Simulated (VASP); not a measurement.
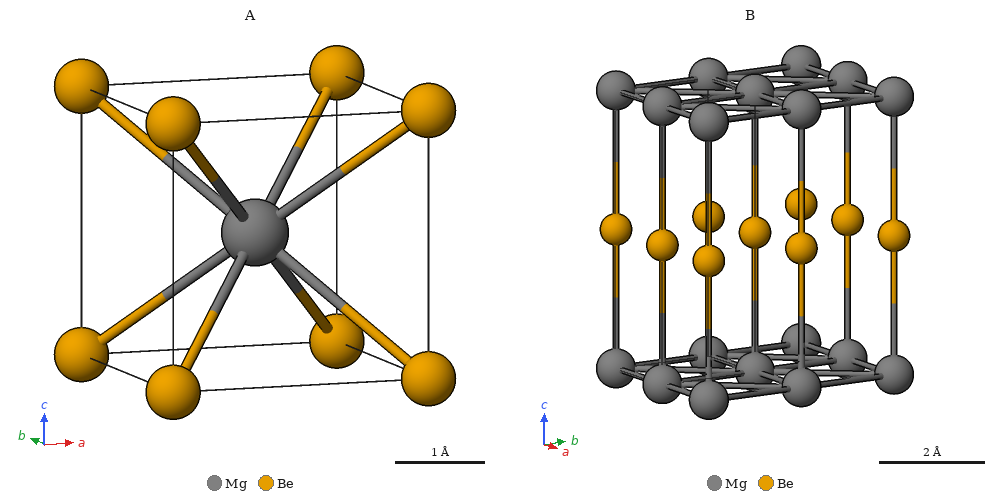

Two structures of MgBe, each relaxed (cell and atoms) at zero pressure; conventional cells in solid outline, small ones repeated, each panel with its own scale. Alike in all runs: VASP 6.6.1; functional r2SCAN; dispersion D4; VASP's PAW PBE potentials, release 64 (Mg, Be); cutoff 600 eV; occupations methfessel-paxton, width 0.1 eV; no spin polarisation; no spin-orbit coupling.

**Give the type and space group of each panel.**

A: caesium chloride (CsCl, B2) type, Pm-3m; B: 2 atoms a cell on a primitive hexagonal lattice, P6/mmm.

**Rank them by energy, lowest first.**

A, then B (+571 meV/atom), static energies at zero smearing.

**Collect the results in a table.**

| panel | space group | E − E(lowest) (meV/atom) | volume (Å³/atom) |
| --- | --- | --- | --- |
| A | Pm-3m | 0 | 14.4 |
| B | P6/mmm | 571 | 17.0 |

The starts are database entries or structure types tried for this composition, and the most stable form need not be among them.

Caveat: the volume moved by over fifteen percent.

Of two timed runs behind this (r2SCAN+D4 cell relaxation; inputs of 2 atoms), the shorter took 22 s of wall time and the longer 5.3 min, on one MPI rank of Intel Xeon 6975P-C (Granite Rapids) or Intel Xeon Platinum 8559C (Emerald Rapids). Launch command: `mpirun -np 1 vasp_std > vasp.out`. The hosts were shared, so the times are rough.
